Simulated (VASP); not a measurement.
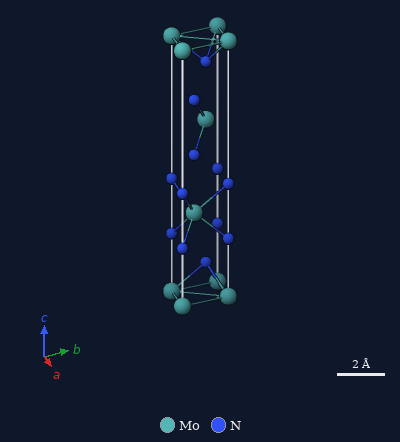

**Figure 1.** The structure as given in the input (ball-and-stick view of the cell 3 times as large as that of the calculation, set on its symmetry axes, seen slightly off an axis). An atom can appear more than once, as a periodic image.

# MoN₂: geometry relaxation (part 1 of 3)

The run: geometry relaxation of MoN₂ (R3m, 3 atoms in the cell). Method and program: Kohn-Sham DFT of a periodic cell, PBE with D3(BJ), VASP PAW PBE potentials, recommended, no spin polarisation (VASP 6.6.1).

INCAR
```
  ALGO = Normal
  EDIFF = 1E-7
  EDIFFG = -0.002
  ENCUT = 200
  GGA = PE
  IBRION = 2
  ISIF = 4
  ISMEAR = 0
  IVDW = 12
  LASPH = T
  LCHARG = F
  LREAL = F
  LWAVE = F
  NELM = 80
  NSW = 80
  PREC = Accurate
  SIGMA = 0.02
```

KPOINTS
```
k-points
0
Gamma
  12 12 12
```

POSCAR
```
MoN2                                    
1.0
    1.3085445894      0.7554885681      3.8242992035
   -1.3085445894      0.7554885681      3.8242992035
    0.0000000000     -1.5109771428      3.8242992031
  Mo              N             
     1     2
Direct
     0.9975388480221922    0.9975388480221922    0.9975388480347424
     0.2238335162356857    0.2238335162356857    0.2238335162413942
     0.4386276357421257    0.4386276357421257    0.4386276357238671
```

Command:
```bash
cat potpaw_PBE.64/Mo_sv/POTCAR potpaw_PBE.64/N/POTCAR > POTCAR
mpirun -np 1 vasp_std > vasp.out
```

OSZICAR
```
N       E                     dE             d eps       ncg     rms          rms(c)
DAV:   1     0.614976131300E+02    0.61498E+02   -0.83288E+03  6696   0.759E+02
DAV:   2    -0.236633261290E+02   -0.85161E+02   -0.84285E+02  7640   0.240E+02
DAV:   3    -0.246093659770E+02   -0.94604E+00   -0.94394E+00  6384   0.254E+01
DAV:   4    -0.246127471512E+02   -0.33812E-02   -0.33791E-02  8616   0.131E+00
DAV:   5    -0.246127565628E+02   -0.94115E-05   -0.94120E-05  6376   0.563E-02    0.550E+01
DAV:   6    -0.240024369385E+02    0.61032E+00   -0.24072E+01  6784   0.295E+01    0.208E+01
DAV:   7    -0.236630837300E+02    0.33935E+00   -0.14450E+01  6560   0.224E+01    0.179E+01
DAV:   8    -0.232064012899E+02    0.45668E+00   -0.33996E+00  6592   0.111E+01    0.163E+00
DAV:   9    -0.232078452184E+02   -0.14439E-02   -0.37902E-02  7152   0.150E+00    0.346E-01
DAV:  10    -0.232074633796E+02    0.38184E-03   -0.47400E-03  7096   0.563E-01    0.215E-01
DAV:  11    -0.232074545841E+02    0.87955E-05   -0.41990E-04  7520   0.139E-01    0.555E-02
DAV:  12    -0.232074612424E+02   -0.66583E-05   -0.64058E-05  6344   0.618E-02    0.246E-02
DAV:  13    -0.232074603829E+02    0.85947E-06   -0.54278E-06  7896   0.176E-02    0.930E-03
DAV:  14    -0.232074601518E+02    0.23110E-06   -0.56067E-07  6592   0.534E-03    0.211E-03
DAV:  15    -0.232074599664E+02    0.18545E-06   -0.13877E-07  3216   0.301E-03    0.598E-04
DAV:  16    -0.232074599618E+02    0.45575E-08   -0.92613E-09  3104   0.800E-04
   1 F= -.24495239E+02 E0= -.24494978E+02  d E =-.244952E+02
       N       E                     dE             d eps       ncg     rms          rms(c)
DAV:   1    -0.234800560033E+02   -0.27260E+00   -0.30150E+01  6048   0.479E+01    0.406E+00
DAV:   2    -0.233376912211E+02    0.14236E+00   -0.29264E+00  7336   0.103E+01    0.396E+00
DAV:   3    -0.232581599144E+02    0.79531E-01   -0.53790E-01  6784   0.466E+00    0.150E+00
DAV:   4    -0.232466904782E+02    0.11469E-01   -0.63157E-02  7112   0.187E+00    0.262E-01
DAV:   5    -0.232461182050E+02    0.57227E-03   -0.42091E-03  7056   0.482E-01    0.155E-01
DAV:   6    -0.232460788474E+02    0.39358E-04   -0.73894E-04  7208   0.235E-01    0.901E-02
DAV:   7    -0.232460792459E+02   -0.39857E-06   -0.62123E-05  7336   0.600E-02    0.343E-02
DAV:   8    -0.232460792972E+02   -0.51217E-07   -0.11106E-05  6760   0.284E-02    0.426E-03
DAV:   9    -0.232460793590E+02   -0.61881E-07   -0.85441E-07  7488   0.749E-03
   2 F= -.24533450E+02 E0= -.24533234E+02  d E =-.382107E-01
       N       E                     dE             d eps       ncg     rms          rms(c)
DAV:   1    -0.232946083626E+02   -0.48529E-01   -0.42355E+00  6048   0.180E+01    0.146E+00
DAV:   2    -0.232741646418E+02    0.20444E-01   -0.32233E-01  7216   0.367E+00    0.134E+00
DAV:   3    -0.232650536135E+02    0.91110E-02   -0.59875E-02  6880   0.157E+00    0.477E-01
DAV:   4    -0.232633187306E+02    0.17349E-02   -0.89157E-03  6872   0.704E-01    0.960E-02
DAV:   5    -0.232632865690E+02    0.32162E-04   -0.41072E-04  6984   0.155E-01    0.582E-02
DAV:   6    -0.232632907014E+02   -0.41324E-05   -0.90844E-05  7544   0.841E-02    0.272E-02
DAV:   7    -0.232632901566E+02    0.54487E-06   -0.10481E-05  6936   0.265E-02    0.799E-03
DAV:   8    -0.232632901442E+02    0.12372E-07   -0.90416E-07  7288   0.832E-03
   3 F= -.24550916E+02 E0= -.24550611E+02  d E =-.556766E-01
       N       E                     dE             d eps       ncg     rms          rms(c)
DAV:   1    -0.232634108903E+02   -0.12073E-03   -0.94647E-03  6048   0.851E-01    0.699E-02
DAV:   2    -0.232633663083E+02    0.44582E-04   -0.74275E-04  7256   0.174E-01    0.665E-02
DAV:   3    -0.232633465089E+02    0.19799E-04   -0.13532E-04  6856   0.745E-02    0.252E-02
DAV:   4    -0.232633426312E+02    0.38778E-05   -0.20678E-05  6928   0.337E-02    0.411E-03
DAV:   5    -0.232633424839E+02    0.14725E-06   -0.10071E-06  6984   0.764E-03    0.255E-03
DAV:   6    -0.232633424082E+02    0.75693E-07   -0.21248E-07  4320   0.400E-03
   4 F= -.24550959E+02 E0= -.24550661E+02  d E =-.557195E-01
       N       E                     dE             d eps       ncg     rms          rms(c)
DAV:   1    -0.232509832712E+02    0.12359E-01   -0.56713E+00  6048   0.257E+01    0.584E-01
DAV:   2    -0.232606275265E+02   -0.96443E-02   -0.96271E-02  8712   0.282E+00    0.268E-01
DAV:   3    -0.232605773194E+02    0.50207E-04   -0.22561E-03  6912   0.351E-01    0.161E-01
DAV:   4    -0.232605348763E+02    0.42443E-04   -0.67129E-04  6872   0.202E-01    0.607E-02
DAV:   5    -0.232605602088E+02   -0.25332E-04   -0.79993E-05  7120   0.700E-02    0.260E-02
DAV:   6    -0.232605618662E+02   -0.16574E-05   -0.20952E-05  7168   0.286E-02    0.126E-02
DAV:   7    -0.232605614056E+02    0.46060E-06   -0.54086E-06  7520   0.218E-02    0.247E-03
DAV:   8    -0.232605614535E+02   -0.47972E-07   -0.41990E-07  5648   0.535E-03
   5 F= -.24548331E+02 E0= -.24547924E+02  d E =0.262833E-02
       N       E                     dE             d eps       ncg     rms          rms(c)
DAV:   1    -0.232648881159E+02   -0.43267E-02   -0.18220E+00  6048   0.145E+01    0.317E-01
DAV:   2    -0.232678406310E+02   -0.29525E-02   -0.29543E-02  8664   0.155E+00    0.143E-01
DAV:   3    -0.232678158763E+02    0.24755E-04   -0.78942E-04  6944   0.196E-01    0.858E-02
DAV:   4    -0.232678085969E+02    0.72794E-05   -0.20130E-04  7080   0.114E-01    0.307E-02
DAV:   5    -0.232678164420E+02   -0.78451E-05   -0.25417E-05  6976   0.383E-02    0.135E-02
DAV:   6    -0.232678173375E+02   -0.89550E-06   -0.69950E-06  7104   0.167E-02    0.795E-03
DAV:   7    -0.232678175704E+02   -0.23286E-06   -0.19948E-06  7312   0.126E-02    0.109E-03
DAV:   8    -0.232678175610E+02    0.94069E-08   -0.11748E-07  3696   0.283E-03
   6 F= -.24555505E+02 E0= -.24555139E+02  d E =-.454593E-02
       N       E                     dE             d eps       ncg     rms          rms(c)
DAV:   1    -0.232678166934E+02    0.87694E-06   -0.42547E-04  6048   0.223E-01    0.518E-03
DAV:   2    -0.232678173670E+02   -0.67360E-06   -0.68665E-06  8688   0.236E-02    0.232E-03
DAV:   3    -0.232678173654E+02    0.16062E-08   -0.20363E-07  4664   0.315E-03
   7 F= -.24555503E+02 E0= -.24555139E+02  d E =-.454439E-02
       N       E                     dE             d eps       ncg     rms          rms(c)
DAV:   1    -0.232678359310E+02   -0.18564E-04   -0.16728E-03  6048   0.352E-01    0.292E-02
DAV:   2    -0.232678288232E+02    0.71078E-05   -0.11351E-04  7336   0.678E-02    0.261E-02
DAV:   3    -0.232678261264E+02    0.26968E-05   -0.20567E-05  6856   0.291E-02    0.984E-03
DAV:   4    -0.232678255442E+02    0.58216E-06   -0.32010E-06  6944   0.130E-02    0.166E-03
DAV:   5    -0.232678255081E+02    0.36122E-07   -0.17109E-07  4376   0.309E-03
   8 F= -.24555508E+02 E0= -.24555147E+02  d E =-.465193E-05
       N       E                     dE             d eps       ncg     rms          rms(c)
DAV:   1    -0.232678255462E+02   -0.20145E-08   -0.74384E-05  6048   0.743E-02    0.594E-03
DAV:   2    -0.232678253313E+02    0.21495E-06   -0.50763E-06  7392   0.143E-02    0.536E-03
DAV:   3    -0.232678251470E+02    0.18432E-06   -0.90087E-07  5504   0.610E-03    0.202E-03
DAV:   4    -0.232678251334E+02    0.13597E-07   -0.13756E-07  3024   0.282E-03
   9 F= -.24555508E+02 E0= -.24555147E+02  d E =-.502217E-05
       N       E                     dE             d eps       ncg     rms          rms(c)
DAV:   1    -0.232678212902E+02    0.38568E-05   -0.12184E-03  6048   0.379E-01    0.799E-03
DAV:   2    -0.232678232493E+02   -0.19591E-05   -0.20190E-05  8712   0.403E-02    0.362E-03
DAV:   3    -0.232678231846E+02    0.64734E-07   -0.60139E-07  5112   0.529E-03
  10 F= -.24555509E+02 E0= -.24555144E+02  d E =-.423404E-06
       N       E                     dE             d eps       ncg     rms          rms(c)
DAV:   1    -0.232678249960E+02   -0.17467E-05   -0.25967E-04  6048   0.174E-01    0.318E-03
DAV:   2    -0.232678253815E+02   -0.38546E-06   -0.42911E-06  8712   0.186E-02    0.135E-03
DAV:   3    -0.232678253764E+02    0.50927E-08   -0.96635E-08  3920   0.217E-03
  11 F= -.24555510E+02 E0= -.24555147E+02  d E =-.151896E-05
```

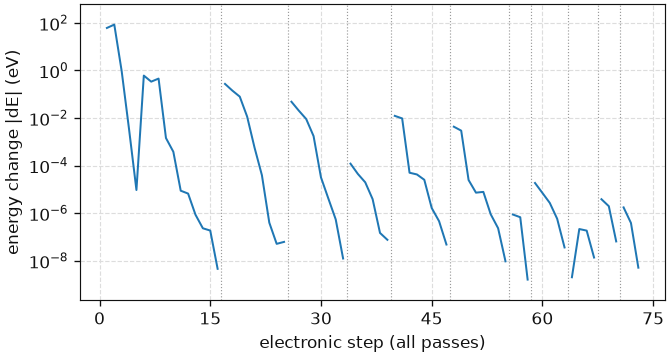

**Figure 2.** Convergence of the self-consistent field: energy change |dE| against the electronic step. Each stretch between dotted lines is the SCF of one geometry step of a relaxation. The 11 ionic steps take 3 to 16 electronic steps each. The density is held fixed in the first few steps, and dE rises again when its update begins.

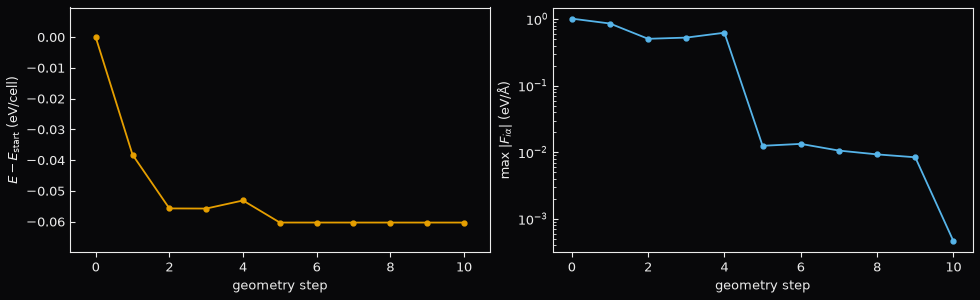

**Figure 3.** Progress of the relaxation, step by step (steps are counted from 0).

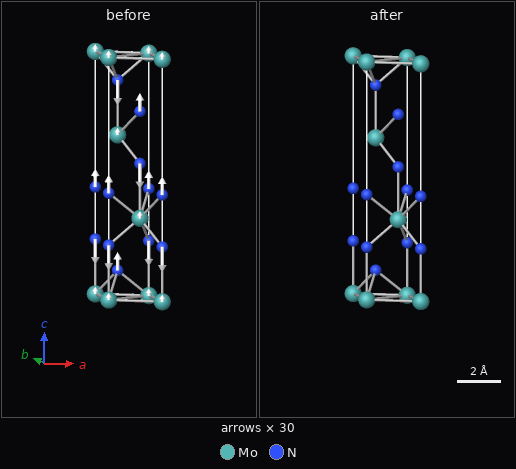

**Figure 4.** Before (left) and after (right) the relaxation, at one scale (ball-and-stick view of the cell 3 times as large as that of the calculation, set on its symmetry axes, seen slightly off an axis). The white arrows give the displacements (without the part carried along by the change of the cell), magnified 30 times. The atom that moves furthest relative to the cell is N2 (0.041 Å). Largest moves by element: N 0.041 Å, Mo 0.012 Å. The drawn cell changes at constant volume: a = b 2.617 → 2.643 Å (+1.0 %), c 11.473 → 11.248 Å (−2.0 %). Distances before and after: Mo1–N2 2.596 → 2.493 Å, Mo1–Mo1 2.617 → 2.643 Å, Mo1–N3 1.952 → 1.960 Å. The space group stays R3m (No. 160). After 10 geometry steps the energy has fallen by 60.3 meV per cell of the calculation. The largest force component goes from 1 to 0.00047 eV/Å. (Atoms are counted from 1 in the order of the input.)

Parts of OUTCAR
```
EDIFF = 1E-7
   EDIFFG = -0.002
   ENCUT = 200
   GGA = PE
   IBRION = 2
   ISIF = 4
   ISMEAR = 0
   IVDW = 12
   LASPH = T
   LREAL = F
   NELM = 80
   NSW = 80
   PREC = Accurate
 IVDW          = 12
 VDW_S6        =  1.00000000  s6, scaling of the dipole-dipole dispersion
 VDW_S8        =  0.78750002  s8, scaling of the dipole-quadrupole dispersion
 VDW_A1        =  0.42890000  a1, scaling of the critical radii
 VDW_A2        =  4.44070005  a2, offset of the critical radii
 VDW_RADIUS    = 50.20216178  two-body interaction cutoff (in Angstroms)
 VDW_CNRADIUS  = 21.16708996  CN, coordination number cutoff (in Angstroms)

 ion  position               nearest neighbor table
   1  0.998  0.998  0.998-   2 1.95   2 1.95   2 1.95   3 1.95   3 1.95   3 1.95   2 2.60
   2  0.224  0.224  0.224-   1 1.95   1 1.95   1 1.95   1 2.60
   3  0.439  0.439  0.439-   1 1.95   1 1.95   1 1.95

  LATTYP: Found a trigonal (rhomboedric) cell.
 ALAT       =     4.1119723147
 COS(alpha) =     0.7974619225

  Lattice vectors:

 A1 = (   1.3085445894,   0.7554885681,   3.8242992035)
 A2 = (  -1.3085445894,   0.7554885681,   3.8242992035)
 A3 = (   0.0000000000,  -1.5109771428,   3.8242992031)

Analysis of symmetry for initial positions (statically):
=====================================================================
 Subroutine PRICEL returns:
 Original cell was already a primitive cell.

 Routine SETGRP: Setting up the symmetry group for a
 trigonal (rhombohedral) supercell.

 Subroutine GETGRP returns: Found  6 space group operations
 (whereof  6 operations were pure point group operations)
 out of a pool of 12 trial point group operations.

The static configuration has the point symmetry C_3v.

Analysis of symmetry for dynamics (positions and initial velocities):
=====================================================================
 Subroutine PRICEL returns:
 Original cell was already a primitive cell.

 Routine SETGRP: Setting up the symmetry group for a
 trigonal (rhombohedral) supercell.

 Subroutine GETGRP returns: Found  6 space group operations
 (whereof  6 operations were pure point group operations)
 out of a pool of 12 trial point group operations.

The dynamic configuration has the point symmetry C_3v.

 Subroutine INISYM returns: Found  6 space group operations
 (whereof  6 operations are pure point group operations),
 and found     1 'primitive' translations

----------------------------------------------------------------------------------------

                                     Primitive cell

  volume of cell :      22.6840

  direct lattice vectors                    reciprocal lattice vectors
     1.308544589  0.755488568  3.824299203     0.382103907  0.220607794  0.087161939
    -1.308544589  0.755488568  3.824299203    -0.382103907  0.220607794  0.087161939
     0.000000000 -1.510977143  3.824299203     0.000000000 -0.441215587  0.087161939

  length of vectors
     4.111972315  4.111972315  4.111972315     0.449742591  0.449742591  0.449742591

  position of ions in fractional coordinates (direct lattice)
     0.997538848  0.997538848  0.997538848
     0.223833516  0.223833516  0.223833516
     0.438627636  0.438627636  0.438627636

  ion indices of the primitive-cell ions
   primitive index   ion index
                 1           1
                 2           2
                 3           3

----------------------------------------------------------------------------------------

 KPOINTS: k-points
```

Time and hardware: the PBE+D3(BJ) cell relaxation behind this (3 atoms in its input) needed 2 min of wall time on one MPI rank of AMD EPYC 9R45 (Zen 5). The host was shared with other jobs, which can slow a run.
